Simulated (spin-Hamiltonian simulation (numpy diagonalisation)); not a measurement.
# A nitrogen-centred radical: spin levels against field

Levels of a spin Hamiltonian for a nitrogen-centred radical with the field along x. Spin S = 1/2; g = 2.0064, 2.0043 and 2.0022 along x, y and z; A⊥(¹⁴N) = 19.6 MHz and A∥(¹⁴N) = 105 MHz.

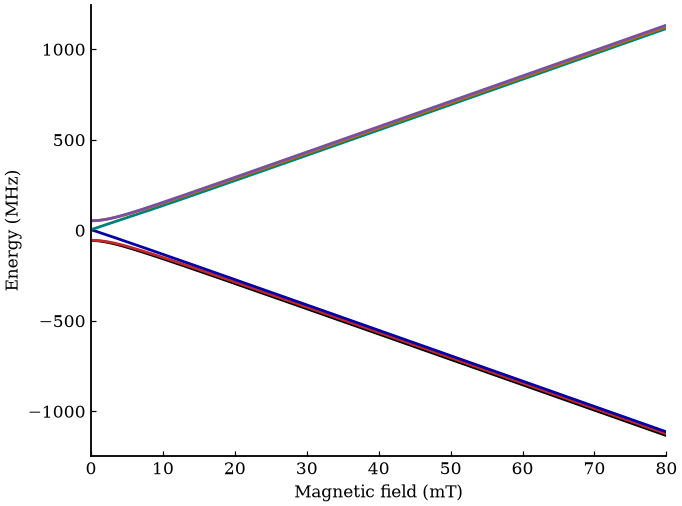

The diagram has 6 levels: 2S + 1 = 2 for the electron spin times 2I + 1 = 3 for the ¹⁴N nucleus. At zero field they fall into three groups between 0 and 108 MHz above the lowest. The splitting comes from the hyperfine coupling alone. Towards strong fields the slopes approach ±g μ_B/2h = ±14.0 GHz/T. Within each bundle neighbouring levels end up about |A|/2 = 9.80 MHz apart, with A the hyperfine coupling along x.

Values given without a source come from calculations.
